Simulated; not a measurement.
**F2GeH2: molecular dynamics**

Purpose: to follow the molecule's vibrations and see whether its bonds hold. The start is relaxed first. Runs: 150 steps of 0.25 fs at constant energy, with velocities drawn for 50 K; 40 steps of 3 fs at constant energy, with velocities drawn for 1500 K. SMILES of the start: [F][GeH2][F].

Method: RKS PBE0/def2-SVP.

### Step 1. The starting structure

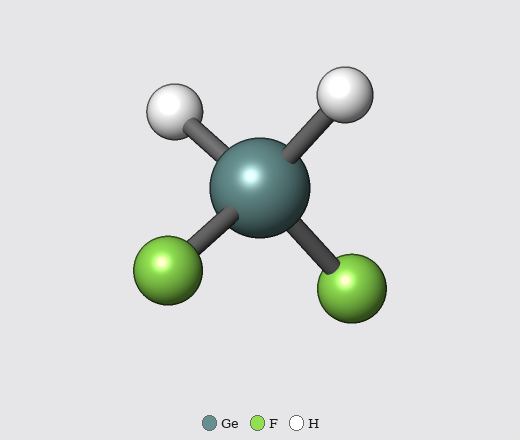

The starting structure, seen from a free direction (germanium teal, fluorine green, hydrogen white).

As a file:

```xyz
5

Ge    0.0000    0.0000    0.0000
F     0.0000    0.0000    1.6800
H     1.4616    0.0000   -0.5162
H    -0.7300    1.2648   -0.5162
F    -0.7913   -1.3709   -0.5594
```

### Step 2. Preparing the start

The input, input.yaml:

```yaml
crystal:
  periodic: [false, false, false]
  atoms:
    - { symbol: Ge, position_ang: [0.0, 0.0, 0.0] }
    - { symbol: F, position_ang: [0.0, 0.0, 1.68] }
    - { symbol: H, position_ang: [1.4616, 0.0, -0.5162] }
    - { symbol: H, position_ang: [-0.73, 1.2648, -0.5162] }
    - { symbol: F, position_ang: [-0.7913, -1.3709, -0.5594] }
basis:
  gaussian: { orbitals: def2-SVP }
hamiltonian:
  xc: pbe0
relax:
  f_tol: 0.02
  max_steps: 40
output:
  orbitals: {}
```

Command:

```sh
dft run input.yaml --threads 1 --pin off --max-ram 2048MiB --backend cpu --events-out ev --progress --plain --runs-dir out
```

Output, cut to the lines that bear on the results:

```text
Warning: RAYON_NUM_THREADS=1 ignored (pool sized by the plan → 1); use --threads N
[...]
Functional definition: PBE0
[...]
726 factors; integrals over basis functions are off by at most 3.5e-4 eV
[...]
mean field -61962.30576401 eV, -2277.0727372682 hartree, gradient 4.4e-5 eV, S^2 0.000000; 0 other end points of the search recorded, 0 dependent functions left out
[...]
reference -61962.30578494 eV, -2277.0727380374 hartree; 26, 26 occupied and 44, 44 virtual orbitals, 726 factors
relax step   1: F+E_penalty+E_count = -61962.30576401 eV  Δ(F+E_penalty+E_count) = +0.000e0 eV  max|allowed force component| = 2.178e0 eV/Å  Δτ_max = 0.0000 Å  (22 SCF iters, accepted)
[...]
relax step   4: F+E_penalty+E_count = -61962.44252785 eV  Δ(F+E_penalty+E_count) = -1.161e-2 eV  max|allowed force component| = 2.431e-2 eV/Å  Δτ_max = 0.0340 Å  (27 SCF iters, accepted)
[...]
relax step   5: F+E_penalty+E_count = -61962.44260589 eV  Δ(F+E_penalty+E_count) = -7.805e-5 eV  max|allowed force component| = 5.160e-3 eV/Å  Δτ_max = 0.0025 Å  (19 SCF iters, accepted)
726 factors; integrals over basis functions are off by at most 3.6e-4 eV
mean field -61962.44260589 eV, -2277.0777661144 hartree, gradient 8.0e-5 eV, S^2 0.000000; 1 other end points of the search recorded, 0 dependent functions left out
[...]
reference -61962.44262640 eV, -2277.0777668681 hartree; 26, 26 occupied and 44, 44 virtual orbitals, 726 factors
Total energy: -61962.44262640 eV, -2277.0777668681 hartree
Atom 0 at     0.033317     0.057144    -0.046345 Å, force     0.001574     0.002890    -0.002241 eV/Å
Atom 1 at    -0.000244    -0.000621     1.680971 Å, force     0.000846     0.001396     0.005160 eV/Å
Atom 2 at     1.490670    -0.053848    -0.493469 Å, force     0.001208    -0.001017     0.000197 eV/Å
Atom 3 at    -0.791412     1.263705    -0.493724 Å, force    -0.001455     0.000565     0.000168 eV/Å
Atom 4 at    -0.792031    -1.372479    -0.559233 Å, force    -0.002173    -0.003834    -0.003285 eV/Å
Dipole moment:     0.218953     0.379151    -0.309576 e Å
```

Wall time 16 s (1 thread of Intel Xeon Platinum 8259CL at 2.50GHz (Skylake/Cascade Lake), shared host); peak memory 0.15 GiB.

Relaxation path:

```
step  energy from step 1 (eV)  largest force component (eV/Å)
   1                   0.0000                          2.1779
   2                  -0.1120                          0.8523
   3                  -0.1252                          0.3452
   4                  -0.1368                          0.0243
   5                  -0.1368                          0.0052
```

Step 1 is the start.

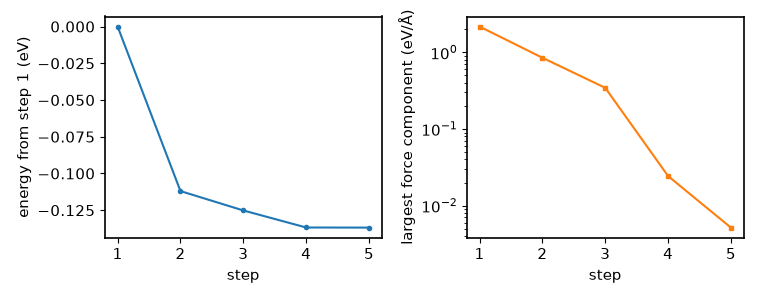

Energy and largest force along the relaxation.

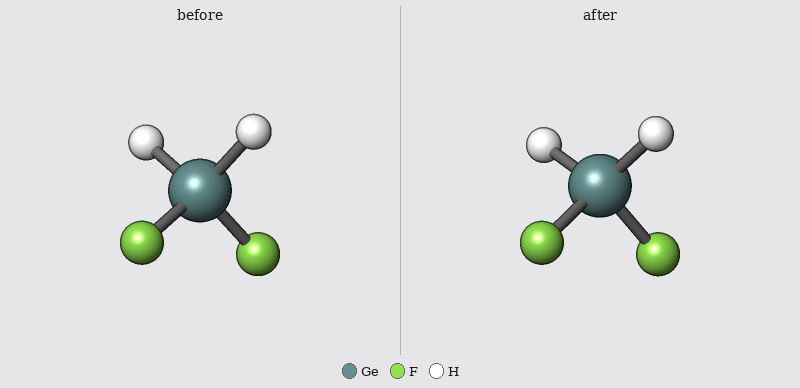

The structure before (left) and after (right), drawn at the same scale.

After: Bond lengths: Ge1–F2 1.729 Å, Ge1–H3 1.528 Å, Ge1–H4 1.528 Å, Ge1–F5 1.729 Å. Angles: F2–Ge1–H3 108.0°, F2–Ge1–H4 108.0°, F2–Ge1–F5 105.0°, H3–Ge1–H4 119.1°, H3–Ge1–F5 108.0°, H4–Ge1–F5 108.0°.

### Step 3. Run 1

150 steps of 0.25 fs at constant energy, with velocities drawn for 50 K, from the relaxed start.

The input, input.yaml:

```yaml
crystal:
  periodic: [false, false, false]
  atoms:
    - { symbol: Ge, position_ang: [0.033317, 0.057144, -0.046345] }
    - { symbol: F, position_ang: [-0.000244, -0.000621, 1.680971] }
    - { symbol: H, position_ang: [1.49067, -0.053848, -0.493469] }
    - { symbol: H, position_ang: [-0.791412, 1.263705, -0.493724] }
    - { symbol: F, position_ang: [-0.792031, -1.372479, -0.559233] }
basis:
  gaussian: { orbitals: def2-SVP }
hamiltonian:
  xc: pbe0
md:
  timestep: 0.25
  n_steps: 150
  ensemble: nve
  temperature: 50.0
  initial_velocities: maxwell_boltzmann
  seed: 714429
```

Command:

```sh
dft run input.yaml --threads 1 --pin off --max-ram 2048MiB --backend cpu --events-out ev --progress --plain --runs-dir out
```

Output, cut to the lines that bear on the results:

```text
Warning: RAYON_NUM_THREADS=1 ignored (pool sized by the plan → 1); use --threads N
[...]
[... 1 set-up line as earlier in the session ...]
[...]
728 factors; integrals over basis functions are off by at most 3.1e-4 eV
[...]
mean field -61962.44260659 eV, -2277.0777661401 hartree, gradient 7.2e-5 eV, S^2 0.000000; 0 other end points of the search recorded, 0 dependent functions left out
[...]
reference -61962.44262710 eV, -2277.0777668938 hartree; 26, 26 occupied and 44, 44 virtual orbitals, 728 factors
md step     0: t =     0.00 fs  T =    50.0 K  F+E_penalty+E_count = -61962.44260659 eV  E_kin = 0.019389 eV  conserved = -61962.42321759 eV  (23 SCF iters)
[...]
md step    19: t =     4.75 fs  T =    27.1 K  F+E_penalty+E_count = -61962.43370182 eV  E_kin = 0.010497 eV  conserved = -61962.42320467 eV  (19 SCF iters)
[...]
md step    38: t =     9.50 fs  T =    12.7 K  F+E_penalty+E_count = -61962.42812710 eV  E_kin = 0.004922 eV  conserved = -61962.42320532 eV  (18 SCF iters)
[...]
md step    57: t =    14.25 fs  T =    22.1 K  F+E_penalty+E_count = -61962.43179171 eV  E_kin = 0.008578 eV  conserved = -61962.42321376 eV  (18 SCF iters)
[...]
md step    74: t =    18.50 fs  T =    21.8 K  F+E_penalty+E_count = -61962.43165179 eV  E_kin = 0.008449 eV  conserved = -61962.42320236 eV  (18 SCF iters)
md step    75: t =    18.75 fs  T =    22.4 K  F+E_penalty+E_count = -61962.43188192 eV  E_kin = 0.008680 eV  conserved = -61962.42320237 eV  (23 SCF iters)
```

### Step 4. The output, continued: dynamics from the start

Output, continued, cut to the lines that bear on the results:

```text
md step    76: t =    19.00 fs  T =    23.3 K  F+E_penalty+E_count = -61962.43222691 eV  E_kin = 0.009024 eV  conserved = -61962.42320276 eV  (19 SCF iters)
[...]
md step    94: t =    23.50 fs  T =    37.5 K  F+E_penalty+E_count = -61962.43774031 eV  E_kin = 0.014526 eV  conserved = -61962.42321449 eV  (19 SCF iters)
[...]
md step   112: t =    28.00 fs  T =    24.3 K  F+E_penalty+E_count = -61962.43261743 eV  E_kin = 0.009409 eV  conserved = -61962.42320824 eV  (19 SCF iters)
[...]
md step   130: t =    32.50 fs  T =    14.9 K  F+E_penalty+E_count = -61962.42897001 eV  E_kin = 0.005765 eV  conserved = -61962.42320525 eV  (19 SCF iters)
[...]
md step   148: t =    37.00 fs  T =    26.5 K  F+E_penalty+E_count = -61962.43349233 eV  E_kin = 0.010275 eV  conserved = -61962.42321717 eV  (19 SCF iters)
[...]
md step   149: t =    37.25 fs  T =    27.1 K  F+E_penalty+E_count = -61962.43371128 eV  E_kin = 0.010494 eV  conserved = -61962.42321753 eV  (19 SCF iters)
[...]
md step   150: t =    37.50 fs  T =    27.3 K  F+E_penalty+E_count = -61962.43380787 eV  E_kin = 0.010590 eV  conserved = -61962.42321755 eV  (24 SCF iters)
Total energy: -61962.43382835 eV, -2277.0774435456 hartree
Atom 0 at     0.028427     0.053267    -0.045562 Å, force     0.291274     0.034574     0.361930 eV/Å
Atom 1 at     0.013459     0.013436     1.695242 Å, force    -0.144216     0.006553    -0.352261 eV/Å
Atom 2 at     1.501294    -0.085992    -0.435482 Å, force    -0.040660     0.040390    -0.084257 eV/Å
Atom 3 at    -0.777879     1.257889    -0.527650 Å, force    -0.013977     0.010557     0.045648 eV/Å
Atom 4 at    -0.788320    -1.369701    -0.577775 Å, force    -0.092422    -0.092075     0.028941 eV/Å
Dipole moment:     0.194071     0.374824    -0.316827 e Å
```

It took 5.4 min on 1 thread of Intel Xeon Platinum 8259CL at 2.50GHz (Skylake/Cascade Lake), shared host; peak memory 0.15 GiB.

### Step 5. What the atoms did

The trajectory, every 11 steps (energies from step 0):

```
time (fs)  T (K)  potential energy change (meV/atom)  total energy change (meV/atom)
      0.0     50                                 0.0                            0.00
      2.8     33                                 1.3                            0.00
      5.5     28                                 1.7                            0.00
      8.2     23                                 2.1                            0.00
     11.0      5                                 3.5                            0.00
     13.8     19                                 2.4                            0.00
     16.5     25                                 1.9                            0.00
     19.2     24                                 2.0                            0.00
     22.0     41                                 0.7                            0.00
     24.8     29                                 1.7                            0.00
     27.5     22                                 2.1                            0.00
     30.2     28                                 1.7                            0.00
     33.0     12                                 2.9                            0.00
     35.8     20                                 2.3                            0.00
     37.5     27                                 1.8                            0.00
```

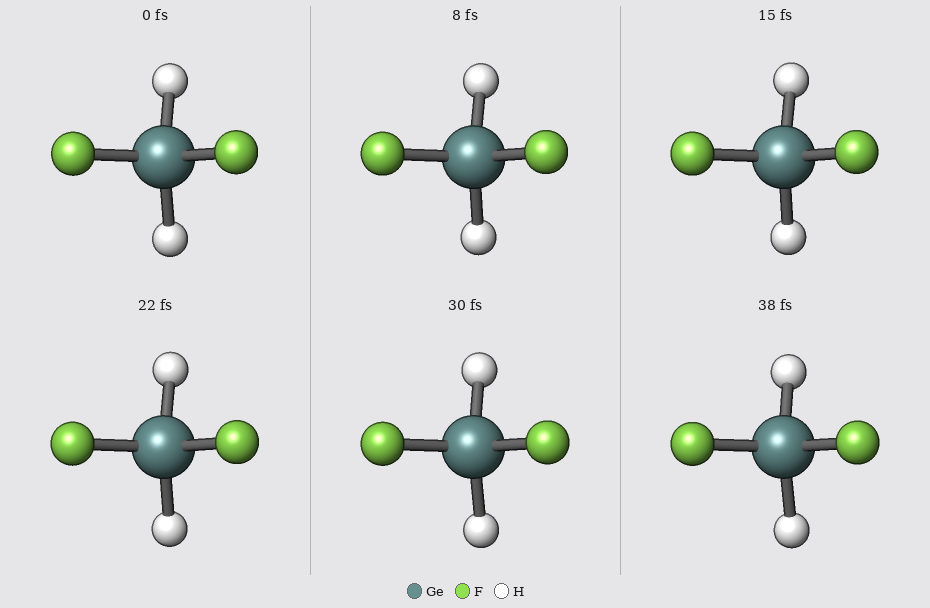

The system at six times, viewed from a chosen angle. Sticks join atoms within a bonding distance in each frame.

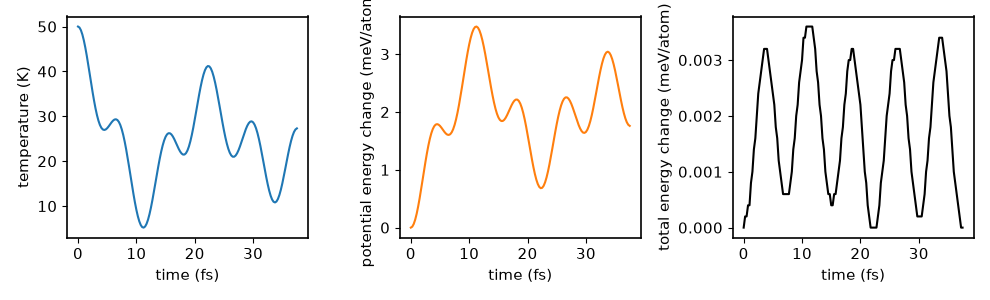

Time series of the run, each on its own scale.

[end of part 1 of 2]
